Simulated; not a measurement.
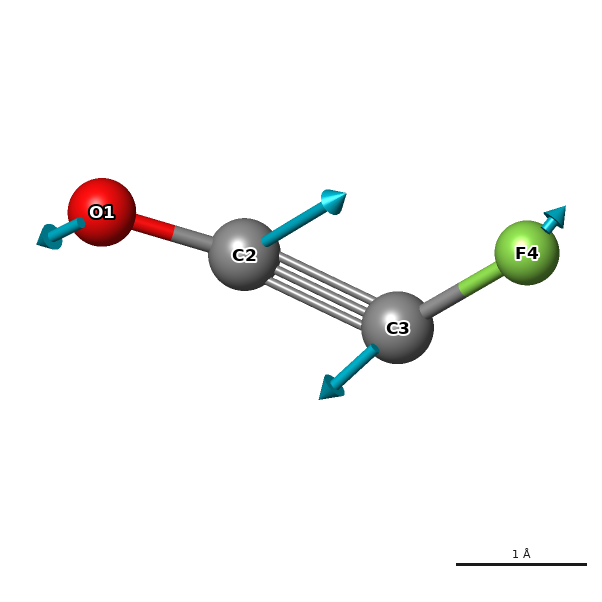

Arrows show the forces on the atoms, 0.4 Å of arrow for 1 eV/Å; forces under a tenth of the largest aren't drawn. The species is neutral and a spin doublet. Level of theory: B3LYP-D4/def2-TZVPP.

Question: On which atom is the force largest, and how large is it?

Answer: On C2: 2.43 eV/Å.

List the force components in the frame of the picture (x right, y up, z towards the viewer), in eV/Å.

```
atom     Fx     Fy     Fz
  O1  −0.87  −0.43  −0.84
  C2   1.57   0.94   1.60
  C3  −1.10  −1.01  −0.65
  F4   0.40   0.49  −0.11
```

The run behind this (4 atoms in its input) took 3.8 s of wall time on 2 threads (processor not recorded). The program was a development build.
